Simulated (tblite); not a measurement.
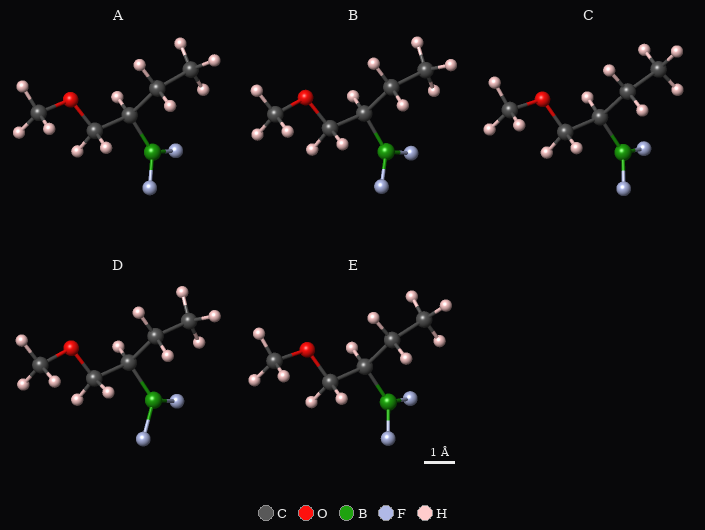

5 geometries from one relaxation of C₅H₁₁BF₂O, in shuffled order. A ball-and-stick model, seen at a tilt.

All numbers below come from GFN2-xTB geometry optimisation, gas phase in tblite 0.8.0. 

Question: Put them in the order of the run, from the start to the converged end.

Answer: D, B, A, E, C. They are steps 0, 7, 22, 30, 58, at +111.9 kJ/mol, +14.6 kJ/mol, +6.12 kJ/mol, +1.96 kJ/mol relative to the last. The atom that moves furthest after the best rigid fit is an H atom (0.56 Å). By element the largest moves are H 0.56 Å, F 0.46 Å, B 0.23 Å, C 0.21 Å, O 0.08 Å. Near-neighbour distances that change, for instance: B–F 1.471 → 1.319 Å, B–F 1.435 → 1.317 Å, C–H 1.132 → 1.092 Å, C–C 1.509 → 1.548 Å. Bond angles that change, for instance: O–C–H 104.3° → 110.2°, C–C–B 106.1° → 111.8°, C–C–H 104.7° → 110.0°. Among other motions, groups turn about C–C by about 25°. The energy falls by 111.9 kJ/mol in 58 geometry steps. The run took 0.82 s on 1 thread of Intel(R) Xeon(R) Processor @ 2.70GHz, with other jobs on the host.
